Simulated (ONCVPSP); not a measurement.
## V: pseudopotential generation

- system: vanadium (V, Z = 23), core [Ar], reference valence 3d3 (an ion of charge +2), valence charge 5.
- method: ONCV potential, PBEsol, scalar-relativistic, made with ONCVPSP 4.0.1

## The input
```
# ATOM AND REFERENCE CONFIGURATION
# atsym  z   nc   nv     iexc    psfile
  V 23.00    5    1  -116133      upf
#
#   n    l    f
    1    0    2.00
    2    0    2.00
    2    1    6.00
    3    0    2.00
    3    1    6.00
    3    2    3.00
#
# PSEUDOPOTENTIAL AND OPTIMIZATION
# lmax
    2
#
#   l,   rc,      ep,       ncon, nbas, qcut
    0    1.85    0.37    4    8    4.10
    1    1.70    0.21    3    7    5.40
    2    2.00    0.00    3    8    6.50
#
# LOCAL POTENTIAL
# lloc, lpopt,  rc(5),   dvloc0
    4    3    1.20    0.00
#
# VANDERBILT-KLEINMAN-BYLANDER PROJECTORs
# l, nproj, debl
    0    2    0.50
    1    2    1.90
    2    2    1.20
#
# MODEL CORE CHARGE
# icmod, fcfact, rcfact
    0    0.00    0.00
#
# LOG DERIVATIVE ANALYSIS
# epsh1, epsh2, depsh
   -2.00    5.00    0.02
#
# OUTPUT GRID
# rlmax, drl
    6.00    0.01
#
# TEST CONFIGURATIONS
# ncnf
    4
# nvcnf
#   n    l    f
    2
    3    2    3.00
    4    0    2.00
#
    2
    3    2    3.00
    4    0    1.00
#
    1
    3    2    2.00
#
    3
    3    2    3.00
    4    0    1.00
    4    1    1.00
#
```

Hardware: 1 CPU thread, shared host.

Run as:
```bash
oncvpsp.x < V.dat > V.out
```

## Log (extracts)
```
ONCVPSP  (Optimized Norm-Conservinng Vanderbilt PSeudopotential)
scalar-relativistic version 4.0.1

#   n    l    f        energy (Ha)
    1    0    2.00    -1.9753293E+02
    2    0    2.00    -2.2719997E+01
    2    1    6.00    -1.9079449E+01
    3    0    2.00    -3.1799246E+00
    3    1    6.00    -2.2213215E+00
    3    2    3.00    -7.8157899E-01

Reference configufation results
  iterations    23
  all-electron total energy (Ha)   -9.47178390D+02

Begin loop to  construct optimized pseudo wave functions
and semi-local pseudopoentials for all angular momenta

WARNING wellstate: moderately localized bound state found for n= 4 l=  0
WARNING scattering state with energy  0.05000000
WARNING will be used for the first projector

   Wellstate for l =  0  n =  5
     eigenvalue =   0.0500
     asymptotic potential =   0.5500
     half-point radius =  4.6046

   Wellstate for l =  0  n =  5
     eigenvalue =   0.5500
     asymptotic potential =   1.0500
     half-point radius =  3.2729

Calculating optimized projector #   1

 for l=   0

    Fraction of norm inside rc  0.093176
    Optimizing pswf for qcut=   4.11 a_B^-1,  ecut=   8.45 Ha
    Residual kinetic energy error=  2.58D-04 Ha
 ERROR pspot:  first pseudo wave function has node,          program will stop
 ERROR pspot: try changing psp parameters for this l
```

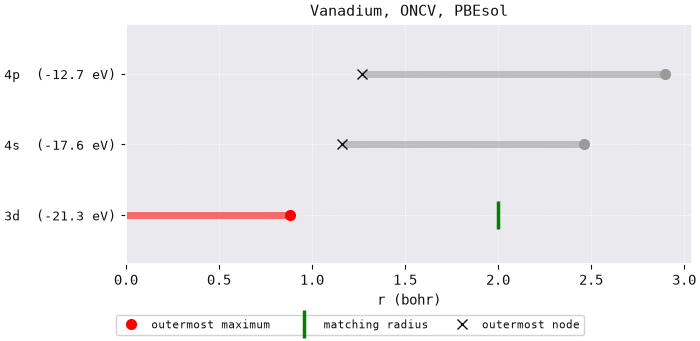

Figure 1. Outer shells of the all-electron reference atom: each bar runs from the outermost node (or the nucleus) to the outermost maximum of u(r); the tick is the radius chosen for the pseudo-wave. Shells without a tick have no pseudo-wave of their own. Levels, nodes and maxima are from ld1.x, scalar-relativistic.

- Radii against the shells: 3d: 2.00 bohr, outside the maximum.

## Outcome

| quantity | value |
| --- | --- |
| outcome | ended with an error |

## What went wrong

The generator stopped with the message “ERROR pspot: first pseudo wave function has node, program will stop”. In words: the optimised pseudo-wave of the first projector has a node, so the radial equation cannot be inverted for a potential. It was at work on the s channel when it stopped.

The ONCVPSP run behind this lasted 0.27 s of wall time on one thread (processor not recorded).
